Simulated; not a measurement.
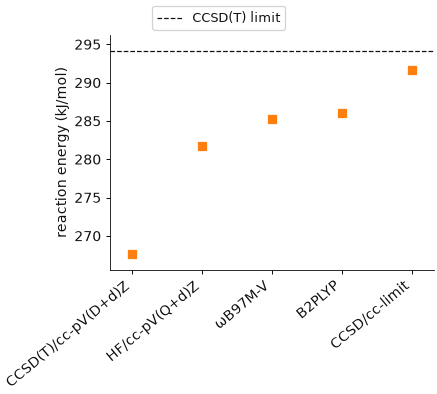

Electronic reaction energy of Si₂NH₇ ([SiH3]N[SiH3]) → SiNH₅ (N[SiH3]) + SiH₂ ([SiH2]) [singlet] (SMILES in brackets) at several levels (functionals in def2-TZVPP unless a basis is named), isolated molecules at PBE0-D4 triple-zeta geometries, minima by their frequencies, no zero-point or thermal terms. The line is frozen-core CCSD(T) at the basis limit (scheme: direct). B2PLYP holds a correlation term that converges slowly with the basis, so part of the distance to the limit is basis error. No dispersion term is added to B2PLYP. The distance of CCSD(T)/cc-pV(D+d)Z to the limit includes basis error. The limit lies 9.7 kJ/mol from CCSD(T)/def2-TZVPP, so the line itself is uncertain by a part of that.

**Which level comes closest to the line (CCSD(T) limit), and which misses most?**

Closest CCSD/cc-limit (291.6 kJ/mol), against 294.1 kJ/mol; farthest CCSD(T)/cc-pV(D+d)Z (267.6 kJ/mol).

**What do zero-point energy and temperature add?**

Zero-point change −10.9 kJ/mol; at 298.15 K and 1 bar the CCSD(T) limit plus thermal terms gives an enthalpy of reaction of 287.8 and a free energy of 247.1 kJ/mol (harmonic PBE0-D4 modes, ideal gas).
